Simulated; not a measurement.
# Transmission over the surface Brillouin zone: Rh(111) / four layers of Zn(0001) / Rh(111)

Electrons pass Rh(111) / four layers of Zn(0001) / Rh(111) along the stacking direction (PBE). Each point is one wave vector in the plane, which is kept on the way through; one spin is counted, at −0.02 eV from the Fermi level. The mesh has 20 × 20 points. All parts share one lattice in the plane, so those that would have another are stretched or squeezed there. The atoms stand where they were built, without relaxation.

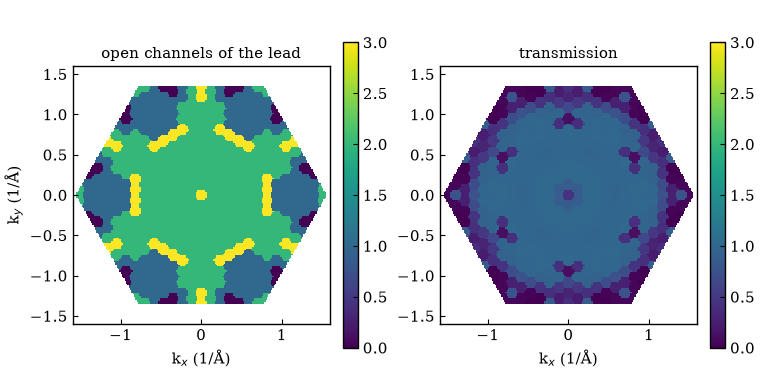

Averaged over the zone the lead offers 1.67 channels a cell and 0.70 passes, 42 %. Over 4 % of the zone the lead has no channel at this energy, so nothing can pass there.

Values given without a source come from calculations.

The run (SCF and transmission, PBE, Zn2Rh5, 14 atoms, k-mesh 13×13×1, cutoff 420 eV) took 88 s on 1 thread of Intel Xeon Platinum 8375C at 2.90GHz (Ice Lake), shared host.
